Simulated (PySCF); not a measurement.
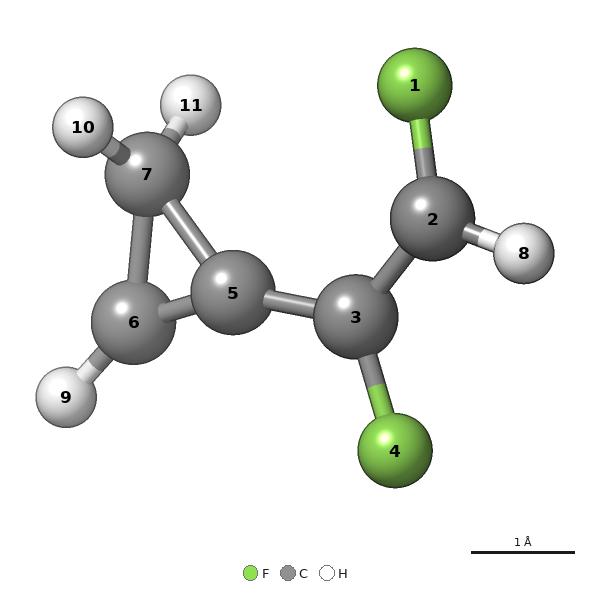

Numbered structure. Geometry: a frame of a GFN2-xTB molecular-dynamics simulation, not a minimum.

What are the angles F1–C2–H8, C2–C3–C5, C3–C2–H8, C3–C5–C7, F4–C3–C5, C5–C6–H9, C5–C7–C6, C5–C7–H10, C5–C7–H11, C6–C5–C7, C6–C7–H10, C6–C7–H11?

| angle | degrees |
| --- | --- |
| F1–C2–H8 | 119.8 |
| C2–C3–C5 | 123.9 |
| C3–C2–H8 | 114.7 |
| C3–C5–C7 | 140.9 |
| F4–C3–C5 | 116.8 |
| C5–C6–H9 | 147.9 |
| C5–C7–C6 | 51.1 |
| C5–C7–H10 | 113.9 |
| C5–C7–H11 | 120.3 |
| C6–C5–C7 | 61.8 |
| C6–C7–H10 | 118.9 |
| C6–C7–H11 | 124.7 |

The PBE0/pcSseg-1 NMR shielding run behind this (11 atoms in its input) took 29 s (wall time) on one thread (processor not recorded).
